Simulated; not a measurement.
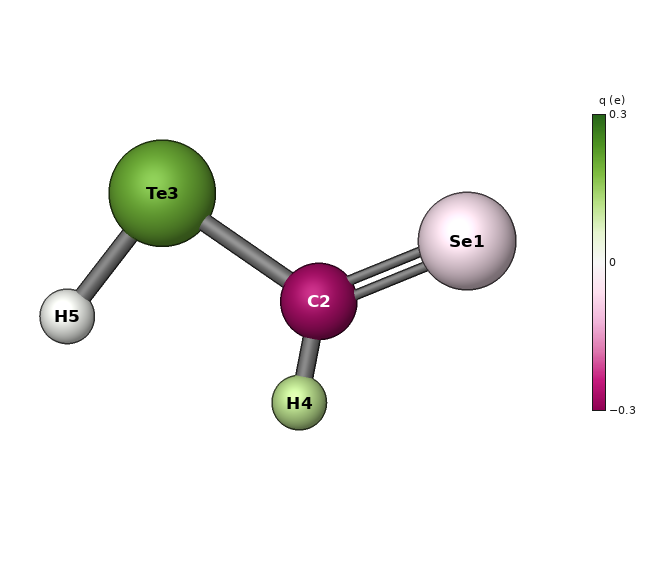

Atoms are coloured by their Mulliken charges. The computed structure is the end point of a PBE-D4/def2-SVP optimisation. No frequency run is at hand to confirm it as a minimum. Method: RKS PBE-D4/def2-SVP, core potentials on Te.

Give the Mulliken charges atom by atom.

| atom | value (e) |
| --- | --- |
| Se1 | −0.05 |
| C2 | −0.27 |
| Te3 | 0.20 |
| H4 | 0.11 |
| H5 | 0.01 |

Mulliken values depend strongly on the basis set and can even reverse the polarity of a bond.

Run time: the run behind this (5 atoms in its input) took 12 s of wall time on 2 threads of Arm Neoverse V2. The host was shared with other jobs. The program was a development build.
